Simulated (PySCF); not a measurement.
**Run report: CoNOH, frequency calculation**

The run: frequency calculation of CoNOH, multiplicity 6. Method and program: UKS-based PBE0, Co def2-TZVP, N def2-TZVP, O def2-TZVP, H def2-TZVP; non-relativistic Hamiltonian; density fitting (PySCF 2.14.0).

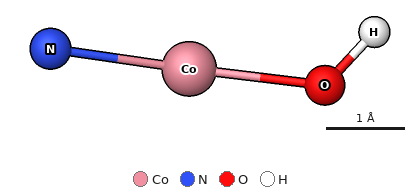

**Figure 1.** The structure (ball-and-stick view, seen at a tilt). Sticks mark near contacts. Bond lengths as drawn: Co–N 1.88 Å, Co–O 1.78 Å and H–O 0.96 Å.

Summary

- outcome: converged
- total energy: −1512.916276 hartree
- ⟨S²⟩: 8.766
- zero-point energy: 0.014003 hartree
- dipole moment: 2.42 D
- wavenumbers, lowest and highest: 107 and 3906 cm⁻¹
- hardware: 4 threads of Intel Xeon (Sapphire Rapids), 32 GiB of memory available, shared host
- wall time: 3.5 min (CPU time 12 min)
- peak memory: 1.2 GiB

Input
```python
from pyscf import gto, scf, dft
mol = gto.M(atom='''
Co     0.032214     0.107162     0.051595
N     -0.091010    -0.263748     1.887740
O     -0.081112    -0.149145    -1.705200
H      0.676817    -0.320319    -2.265931''',
    basis={'Co': 'def2-TZVP', 'N': 'def2-TZVP', 'O': 'def2-TZVP', 'H': 'def2-TZVP'},
    charge=0, spin=5)
mf = dft.UKS(mol, xc='PBE0')
mf.grids.atom_grid = (75, 302)
aux = {'Co': 'def2-universal-JKFIT', 'N': 'def2-universal-JKFIT', 'O': 'def2-universal-JKFIT', 'H': 'def2-universal-JKFIT'}
mf = mf.density_fit(auxbasis=aux)
mf.conv_tol = 1e-09
mf.diis_space = 10
mf.max_cycle = 60
mf.verbose = 4
mf.kernel()
```

The script is an equivalent of the set-up of the self-consistent field. The run itself was carried out by a driver, which started from the orbitals of the step before it where there was one and computed the further properties.

Launched with:
```bash
OMP_NUM_THREADS=4 python axn.py task.json out
```

Log
```
init E= -1512.91627628299
  alpha nocc = 24  HOMO = -0.284251496821544  LUMO = 0.0243926552316154
  beta  nocc = 19  HOMO = -0.263254244541351  LUMO = -0.12665720549066
  HOMO = -0.263254244541  LUMO = -0.126657205491  gap/eV = 3.71699
cycle= 1 E= -1512.91627628301  delta_E= -1.8e-11  |g|= 1.29e-06  |ddm|= 3.2e-06
  alpha nocc = 24  HOMO = -0.284251359973669  LUMO = 0.0243927729328277
  beta  nocc = 19  HOMO = -0.263254121282714  LUMO = -0.126656976539362
  HOMO = -0.263254121283  LUMO = -0.126656976539  gap/eV = 3.71700
Extra cycle  E= -1512.916276283  delta_E= 8.64e-12  |g|= 2.82e-06  |ddm|= 3.18e-06
converged SCF energy = -1512.916276283  <S^2> = 8.7661669  2S+1 = 6.0053866
```

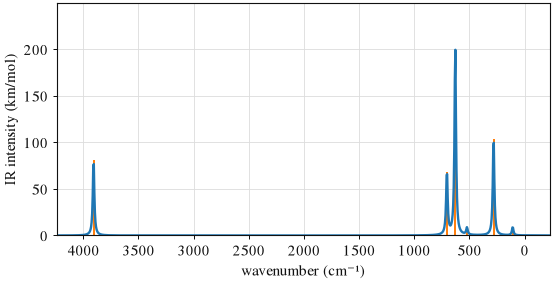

**Figure 2.** Harmonic infrared spectrum, unscaled: sticks (degenerate modes added up, dark ones marked on the axis) with a Lorentzian envelope of 16 cm⁻¹ full width, scaled to the tallest stick. 6 modes from 107 to 3906 cm⁻¹, none imaginary. The strongest line is at 628 cm⁻¹ (199 km/mol). All modes, in cm⁻¹ (km/mol): 107 (8.9), 280 (104), 521 (7.5), 628 (199), 704 (68), 3906 (81).
